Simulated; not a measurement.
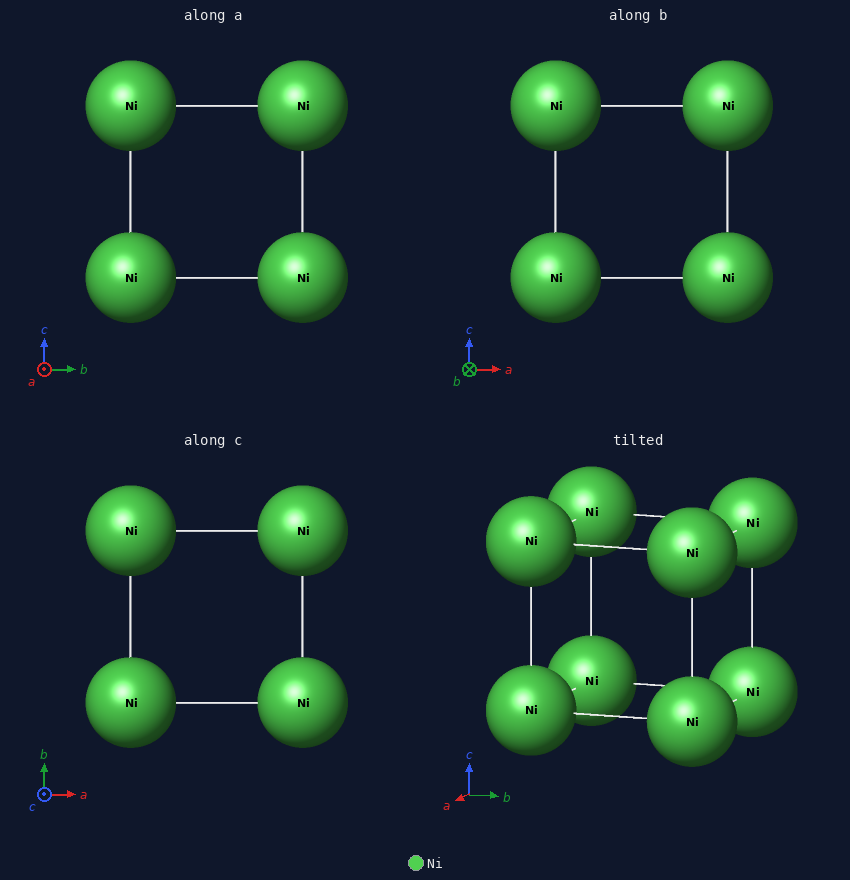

The figure gives a spheres-only picture of the atoms, viewed along the a axis, along the b axis, along the c axis and slightly off an axis. The edges of the conventional unit cell are marked.

Lattice parameters: a = 2.327 Å, b = 2.327 Å, c = 2.327 Å, α = 90.00°, β = 90.00°, γ = 90.00°. Put a along x and b in the xy plane.

Reconstruct the structure as a POSCAR file.

```
Ni
1.0
     2.327    0.000    0.000
     0.000    2.327    0.000
     0.000    0.000    2.327
Ni
1
Direct
  0.0000 0.0000 0.0000
```

Its origin is a structure type filled with this element by a generator (whether the element takes this form wasn't checked). Earlier steps of the study may have refined or changed the cell and positions. The program was used for an electronic-structure calculation on it.

The run behind this took 7.4 s on one thread of Intel Xeon Platinum 8259CL (Skylake/Cascade Lake). The host was shared, and the program was a development build.
